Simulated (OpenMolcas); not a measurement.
**Single-point calculation of C$_{2}$H$_{3}$Sn (part 1 of 2)**

The run: single-point calculation of C$_{2}$H$_{3}$Sn, multiplicity 2, SMILES C#[C][SnH2]. Method and program: HF/ANO-RCC-MB, UHF, DKH2 (OpenMolcas 26.06).

The geometry comes from this level: PBE0-D4/def2-TZVP.

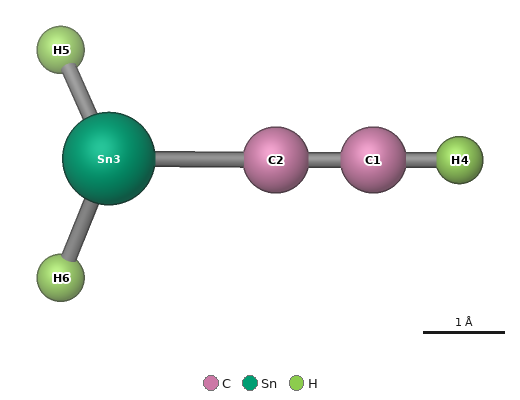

*The structure as given in the input (ball-and-stick view, seen on its broad side; atoms are numbered from 1 in the order of the input). Sticks mark near contacts.*

Bond lengths as drawn: C–C 1.21 Å, C–H 1.07 Å, C–Sn 2.08 Å and H–Sn 1.71 Å.

**Input file**
```
&GATEWAY
Coord
mol.xyz
Basis
ANO-RCC-MB
Group
NoSym
&SEWARD
&SCF
UHF
Spin
2
PrOrbitals
1 1
```

**File mol.xyz**
```
6

C     -0.393100    -1.830000    -0.172100
C     -0.048400    -0.680100    -0.027600
Sn     0.721100     1.225200     0.300000
H     -0.716000    -2.837100    -0.307900
H      0.813900     2.019800    -1.216100
H     -0.335600     2.038000     1.377700
```

Machine: 1 thread of Arm Neoverse V2, 24 GiB of memory available, shared host.

Run as:
```bash
export MOLCAS_MEM=1860
pymolcas step1.input > step1.log
```

**What the program printed**
```
--- Start Module: gateway ---

                                              &GATEWAY

                       available to each process: 1.9 GB of memory, 1 thread

++    Symmetry information:
      ---------------------

                    Character Table for C1

                             E
                    a        1  x, y, xy, Rz, z, xz, Ry, yz, Rx, I
--

++    Basis set information:
      ----------------------

      Basis set label: C.ANO-RCC...2S1P.

      Electronic valence basis set:
      ------------------
      Associated Effective Charge   6.000000 au
      Associated Actual Charge      6.000000 au
      Nuclear Model: Point charge

      Shell  nPrim  nBasis  Cartesian Spherical Contaminant
         s      14       2        X
         p       9       1        X

      Basis set label: SN.ANO-RCC...5S4P2D.

      Electronic valence basis set:
      ------------------
      Associated Effective Charge  50.000000 au
      Associated Actual Charge     50.000000 au
      Nuclear Model: Point charge

      Shell  nPrim  nBasis  Cartesian Spherical Contaminant
         s      22       5        X
         p      19       4        X
         d      13       2                 X

      Basis set label: H.ANO-RCC...1S.

      Electronic valence basis set:
      ------------------
      Associated Effective Charge   1.000000 au
      Associated Actual Charge      1.000000 au
      Nuclear Model: Point charge

      Shell  nPrim  nBasis  Cartesian Spherical Contaminant
         s       8       1        X
--

++    Molecular structure info:
      -------------------------

                    ************************************************
                    **** Cartesian Coordinates / bohr, angstrom ****
                    ************************************************

     Center  Label                x              y              z                     x              y              z
        1      C1              -0.742851      -3.458199      -0.325222             -0.393100      -1.830000      -0.172100
        2      C2              -0.091463      -1.285203      -0.052156             -0.048400      -0.680100      -0.027600
        3      SN3              1.362682       2.315292       0.566918              0.721100       1.225200       0.300000
        4      H4              -1.353044      -5.361342      -0.581847             -0.716000      -2.837100      -0.307900
        5      H5               1.538048       3.816869      -2.298096              0.813900       2.019800      -1.216100
        6      H6              -0.634192       3.851262       2.603476             -0.335600       2.038000       1.377700

                    ***************************************
                    *    InterNuclear Distances / bohr    *
                    ***************************************

               1 C1            2 C2            3 SN3           4 H4            5 H5            6 H6
    1 C1       0.000000
    2 C2       2.284903        0.000000
    3 SN3      6.209862        3.932093        0.000000
    4 H4       2.014980        4.299659        8.223475        0.000000
    5 H5       7.875363        5.807812        3.239412        9.774634        0.000000
    6 H6       7.875106        5.807771        3.239487        9.774206        5.361456        0.000000

                    *******************************************
                    *    InterNuclear Distances / angstrom    *
                    *******************************************

               1 C1            2 C2            3 SN3           4 H4            5 H5            6 H6
    1 C1       0.000000
    2 C2       1.209119        0.000000
    3 SN3      3.286117        2.080774        0.000000
    4 H4       1.066282        2.275282        4.351676        0.000000
    5 H5       4.167463        3.073362        1.714223        5.172514        0.000000
    6 H6       4.167327        3.073340        1.714263        5.172287        2.837161        0.000000

                    **************************************
                    *    Valence Bond Angles / degree    *
                    **************************************
                          Atom centers                 Phi
                      2 C2       1 C1       4 H4       178.83
--

            Nuclear Potential Energy            185.66493356 au

--- Stop Module: gateway /rc=_RC_ALL_IS_WELL_ ---

--- Start Module: seward ---

                                              &SEWARD

                       available to each process: 1.9 GB of memory, 1 thread

               SEWARD will generate:
                  Multipole Moment integrals up to order  2
                  Kinetic Energy integrals
                  Nuclear Attraction integrals (point charge)
                  One-Electron Hamiltonian integrals
                  Velocity integrals
                  Relativistic Douglas-Kroll-Hess integrals:
                    - Parametrization         : EXP
                    - DKH order of Hamiltonian: 2
                    - DKH order of Properties : 0
                         - multipole moment operators
                         - electric potential operators
                         - contact operators
                  Orbital angular momentum around (  1.0408   1.5179   0.4299 )
                  Velocity quadrupole around (  1.0408   1.5179   0.4299 )
                  Atomic mean-field integrals
                  Two-Electron Repulsion integrals

                   Integrals are discarded if absolute value <: 1.00E-14
                   Integral cutoff threshold is set to       <: 1.00E-16

            Nuclear Potential Energy            185.66493356 au

      Basis set specifications :
      Symmetry species         a
      Basis functions           40

--- Stop Module: seward /rc=_RC_ALL_IS_WELL_ ---
--- Module seward spent 2 seconds ---

--- Start Module: scf ---

                                                &SCF

                       available to each process: 1.9 GB of memory, 1 thread

++    Input section:
      --------------

      Header of the integral files:

      Cartesian coordinates in angstrom:
      -----------------------------------------------------
      No.  Label        X            Y            Z
      -----------------------------------------------------
       1   C1        -0.39310000  -1.83000000  -0.17210000
       2   C2        -0.04840000  -0.68010000  -0.02760000
       3   SN3        0.72110000   1.22520000   0.30000000
       4   H4        -0.71600000  -2.83710000  -0.30790000
       5   H5         0.81390000   2.01980000  -1.21610000
       6   H6        -0.33560000   2.03800000   1.37770000
      -----------------------------------------------------
      Nuclear repulsion energy =  185.66493356
--

++    Orbital specifications:
      -----------------------

      Symmetry species               1
                                     a
      Frozen orbitals                0
      Occupied orbitals alpha       33
      Occupied orbitals beta        32
      Secondary orbitals alpha       7
      Secondary orbitals beta        8
      Deleted orbitals               0
      Total number of orbitals      40
      Number of basis functions     40
--

      Molecular charge                           0.000

++    Optimization specifications:
      ----------------------------

      SCF Algorithm: Conventional USCF
      D(i)-D(i-1) density differences are used
      Number of density matrices in core                 5
      Maximum number of NDDO SCF iterations            400
      Maximum number of HF SCF iterations              400
      Threshold for SCF energy change             1.00E-09
      Threshold for density matrix                1.00E-04
      Threshold for Fock matrix                   1.50E-04
      Threshold for linear dependence             1.00E-09
      Threshold at which DIIS is turned on        1.50E-01
      Maximum depth in the DIIS procedure                5
      Maximum depth in the BFGS Hessian update          30
      Threshold at which QNR/C2DIIS is turned on  7.50E-02
      Threshold for Norm(delta) (QNR/C2DIIS)      1.00E-03
      All orbitals punched on: UHFORB
--

      Input vectors read from INPORB
      Orbital file label: *Guess orbitals

++ Convergence information
                               UHF SCF        iterations: Energy and convergence statistics

Iter     Tot. SCF        One-elec.       Two-elec.     Energy      Max Dij or  Max Fij      DNorm      TNorm      AccCon     Time
         Energy          Energy          Energy        Change      Delta Norm                                                in Sec.

 The total and one-electron energies are shifted by a value of      6000. a.u.

   1  -249.583443994 -2951.527991146  2516.279613597   0.00E+00    4.47E-01*   1.70E-01*    1.11E+01   5.48E+02   None         0.
   2  -249.710049826 -2956.495897362  2521.120913980  -1.27E-01*   1.17E-01*   2.99E-02*    1.46E+00   5.49E+02   EDIIS        0.
   3  -249.723652303 -2956.204231867  2520.815646010  -1.36E-02*   5.62E-02*   1.73E-02*    4.51E-01   5.49E+02   c2DIIS       0.
   4  -249.725455796 -2956.557193401  2521.166804050  -1.80E-03*   8.00E-02*   1.06E-02*    1.86E-01   5.49E+02   QNRc2DIIS    0.
   5  -249.725869091 -2956.207018586  2520.816215940  -4.13E-04*   3.40E-02*   1.00E-02*    1.12E-01   5.49E+02   QNRc2DIIS    0.
   6  -249.726371880 -2956.351894428  2520.960588992  -5.03E-04*   3.19E-02*   2.08E-03*    5.03E-02   5.49E+02   QNRc2DIIS    0.
   7  -249.726485450 -2956.363157989  2520.971738984  -1.14E-04*   2.78E-02*   1.53E-03*    4.97E-02   5.49E+02   QNRc2DIIS    0.
   8  -249.726534463 -2956.367218355  2520.975750338  -4.90E-05*   1.72E-02*   1.59E-03*    4.11E-02   5.49E+02   QNRc2DIIS    0.
   9  -249.726552362 -2956.369605598  2520.978119682  -1.79E-05*   2.45E-02*   1.90E-03*    2.45E-02   5.49E+02   QNRc2DIIS    0.
  10  -249.726597104 -2956.367751359  2520.976220700  -4.47E-05*   1.02E-01*   1.66E-03*    3.23E-02   5.49E+02   QNRc2DIIS    0.
  11  -249.726795019 -2956.368342922  2520.976614348  -1.98E-04*   8.26E-02*   1.86E-03*    1.26E-01   5.49E+02   QNRc2DIIS    0.
  12  -249.726922126 -2956.365877485  2520.974021803  -1.27E-04*   1.23E-02*   6.62E-04*    1.01E-01   5.49E+02   QNRc2DIIS    0.
  13  -249.726929754 -2956.371361250  2520.979497941  -7.63E-06*   7.22E-03*   3.80E-04*    1.64E-02   5.49E+02   QNRc2DIIS    0.
  14  -249.726934006 -2956.372987566  2520.981120005  -4.25E-06*   3.45E-03*   1.95E-04*    1.10E-02   5.49E+02   QNRc2DIIS    0.
  15  -249.726934838 -2956.372785302  2520.980916909  -8.32E-07*   3.20E-03*   1.53E-04*    4.99E-03   5.49E+02   QNRc2DIIS    0.
  16  -249.726935482 -2956.371653799  2520.979784761  -6.44E-07*   9.67E-04    4.18E-05     4.90E-03   5.49E+02   QNRc2DIIS    0.
  17  -249.726935539 -2956.371803704  2520.979934610  -5.68E-08*   2.91E-04    1.64E-05     1.41E-03   5.49E+02   QNRc2DIIS    0.
  18  -249.726935549 -2956.371942009  2520.980072906  -9.72E-09*   1.57E-04    7.48E-06     4.93E-04   5.49E+02   QNRc2DIIS    0.
  19  -249.726935551 -2956.371986359  2520.980117254  -2.04E-09*   6.80E-05    3.36E-06     2.68E-04   5.49E+02   QNRc2DIIS    0.
  20  -249.726935551 -2956.372018169  2520.980149063  -4.32E-10    2.67E-05    1.20E-06     1.11E-04   5.49E+02   QNRc2DIIS    0.

       Convergence after  20 Iterations
--

 *****************************************************************************************************************************
 *                                             SCF/KS-DFT Program, Final results                                             *
 *                                                       Final Results                                                       *
 *****************************************************************************************************************************

::    Total SCF energy                              -6249.7269355513
      One-electron energy                           -8956.3720181688
      Two-electron energy                            2520.9801490625
      Nuclear repulsion energy                        185.6649335550
      Kinetic energy (interpolated)                  7199.0315078204
      Virial theorem                                    0.8681344051
      Total spin, S(S+1)                                0.8360836053
      Total spin, S                                     0.5421533502
      Max non-diagonal density matrix element           0.0000085936
      Max non-diagonal Fock matrix element              0.0000021419

      All orbitals with orbital energies smaller than  E(LUMO)+0.5 are printed

++    Molecular orbitals:
      -------------------

      Title: UHF orbitals (alpha)

      Molecular orbitals for symmetry species 1: a

          Some orbital energies have been scaled by powers of 10, the power is written right after the orbital index

          Orbital            1 (1)     2         3         4         5         6         7         8         9        10
          Energy         -107.7974 -166.2963 -149.1838 -149.1826 -149.1825  -33.6675  -27.9165  -27.9143  -27.9140  -19.0241
          Occ. No.          1.0000    1.0000    1.0000    1.0000    1.0000    1.0000    1.0000    1.0000    1.0000    1.0000
```

Cost: the OpenMolcas run behind this (6 atoms in its input) took 4.5 s of wall time on one thread of Arm Neoverse V2. The machine was shared with other jobs.
